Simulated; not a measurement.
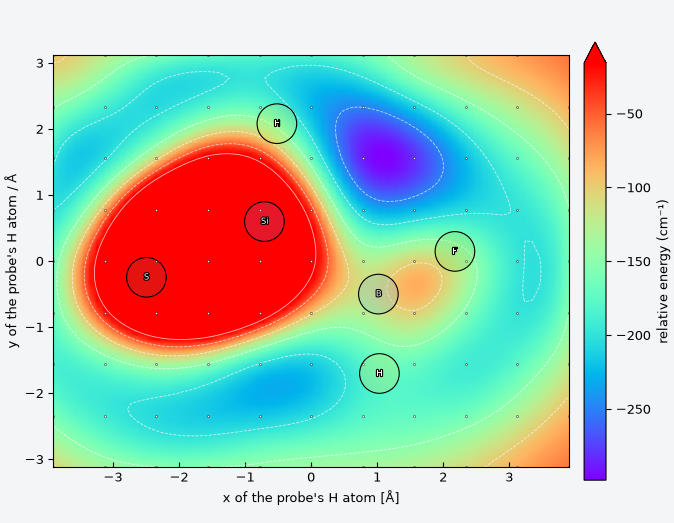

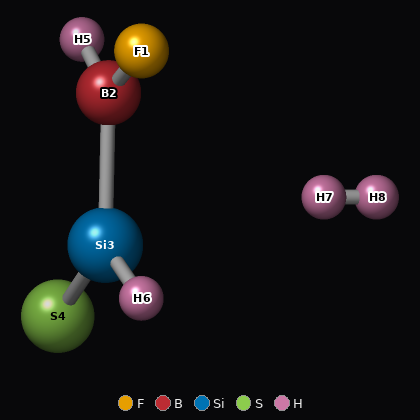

Energy landscape of BFH₂SSi (SMILES FB[SiH]=S) with the probe H2. 
- The probe is moved over a plane parallel to the molecule's main plane, 2.50 Å above it.
- First axis: x of the probe's H atom. Second axis: y of the probe's H atom.
- Nothing is relaxed (molecule and probe rigid, the probe upright with H nearest the plane).
- The scan uses an 11 × 9 grid.
- Points are written as (first, second).
- All energies are given in cm⁻¹ relative to molecule and probe far apart, each relaxed in its own basis (no counterpoise correction).
- The calculation used RKS B3LYP-D4/def2-SVPD.

In the figure: a smooth colour map with a few white contour lines, dots at the grid points, labelled circles for the molecule's atoms, projected on the plane, one colour for all values above the top of the scale. Between grid points the surface is interpolated. The second picture is the structure at the lowest point.

Q: Describe this landscape.

A: The lowest grid point is at (0.78 Å, 1.56 Å), −287 cm⁻¹ from molecule and probe far apart, each relaxed in its own basis (no counterpoise correction). The bottom of the well lies between grid points, at about (1.10 Å, 1.55 Å), about 11 cm⁻¹ lower on the interpolated surface. Higher local minima lie near (−0.78 Å, −2.34 Å) (71 cm⁻¹ above the lowest at that grid point); (−2.34 Å, 2.34 Å) (81 cm⁻¹ above the lowest at that grid point). The highest grid point, (−1.56 Å, 0.00 Å), lies 901 cm⁻¹ above the lowest. On the interpolated surface the easiest way out of the lowest well to the well at about (−2.03 Å, 2.59 Å) passes a barrier of about 100 cm⁻¹, counted from the interpolated bottom of the well. Fitted over the points near the minimum, the curvatures are about 0.02 and 0.035 eV/Å² along the soft and the stiff direction.

Grid values (cm⁻¹):

```tsv
y of the probe's H atom ↓, x of the probe's H atom →	−3.90	−3.12	−2.34	−1.56	−0.78	0.00	0.78	1.56	2.34	3.12	3.90
3.12	−93	−123	−153	−172	−178	−182	−165	−131	−101	−78	−58
2.34	−148	−188	−206	−180	−174	−223	−249	−211	−159	−120	−85
1.56	−196	−203	−108	12	−16	−166	−287	−282	−222	−173	−121
0.78	−201	−83	232	415	244	−36	−216	−226	−205	−199	−151
0.00	−165	56	459	614	335	20	−123	−104	−137	−197	−162
−0.78	−167	−17	195	238	60	−94	−127	−103	−155	−198	−151
−1.56	−187	−168	−136	−153	−202	−214	−182	−170	−191	−177	−121
−2.34	−160	−191	−206	−215	−216	−204	−180	−173	−163	−129	−87
−3.12	−106	−135	−150	−151	−145	−139	−135	−127	−109	−83	−60
```

The input of one point:

```yaml
crystal:
  periodic: [false, false, false]
  atoms:
    - { symbol: F, position_ang: [2.178426, 0.146667, 1.1e-05] }
    - { symbol: B, position_ang: [1.019198, -0.499479, -1.0e-05] }
    - { symbol: Si, position_ang: [-0.705565, 0.598264, -8.0e-06] }
    - { symbol: S, position_ang: [-2.492059, -0.245452, 7.0e-06] }
    - { symbol: H, position_ang: [1.03515, -1.701647, -0.000413] }
    - { symbol: H, position_ang: [-0.517011, 2.080751, -0.000611] }
    - { symbol: H, position_ang: [0.78, 1.56, 2.5] }
    - { symbol: H, position_ang: [0.78, 1.56, 3.260188] }
basis:
  gaussian: { orbitals: def2-SVPD }
hamiltonian:
  xc: { name: B3LYP }
  dispersion: d4
output:
  forces: true
```

Each point was launched as `dft run input.yaml --threads 1 --pin off --max-ram 2560MiB --backend cpu --events-out ev --progress --plain --runs-dir out`. The whole map (99 points run) took 10 min on 1 thread of Arm Neoverse V2 (shared host).
